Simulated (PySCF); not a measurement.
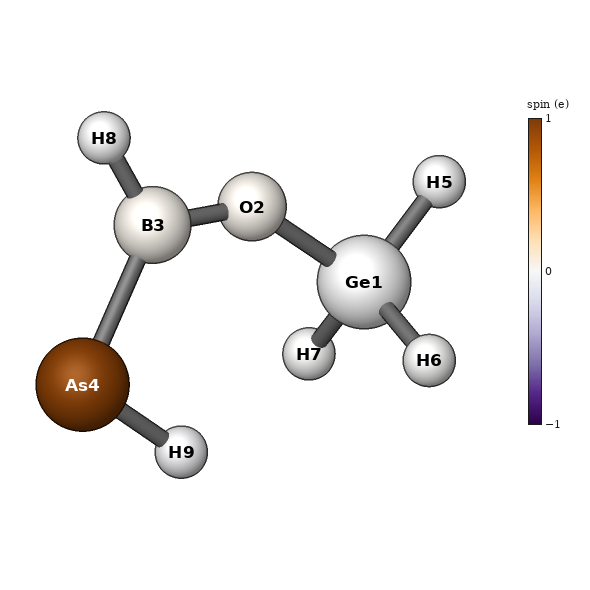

Atoms are coloured by their Mulliken spin populations. State: neutral, doublet. Computed geometry: GFN2-xTB optimisation. No frequency run is at hand to confirm it as a minimum. Method: UKS B3LYP, def2-TZVP-core on As Ge, pcH-1 on B H O, non-relativistic (PySCF 2.14.0).

Question: Which atom carries the largest spin population?

Answer: As4 (0.96 e).

Question: Which atom has the lowest spin population?

Answer: H9 (−0.03 e); a negative value comes from spin polarisation.

List the Mulliken spin populations.

```json
{"atom": "Ge1", "value (e)": "−0.01"}
{"atom": "O2", "value (e)": "0.04"}
{"atom": "B3", "value (e)": "0.04"}
{"atom": "As4", "value (e)": "0.96"}
{"atom": "H5", "value (e)": "0.00"}
{"atom": "H6", "value (e)": "0.00"}
{"atom": "H7", "value (e)": "0.00"}
{"atom": "H8", "value (e)": "0.00"}
{"atom": "H9", "value (e)": "−0.03"}
```

Mulliken values depend strongly on the basis set. The geometry is semi-empirical. Around As, B, Ge such bond lengths and angles can be off by a tenth of an ångström or more and by several degrees, and values that hang on the shape move with them.

The PySCF run behind this (9 atoms in its input) took 5.4 min on one thread of Arm Neoverse N1, with a peak memory of 0.91 GiB. The host was shared with other jobs, which can slow a run.
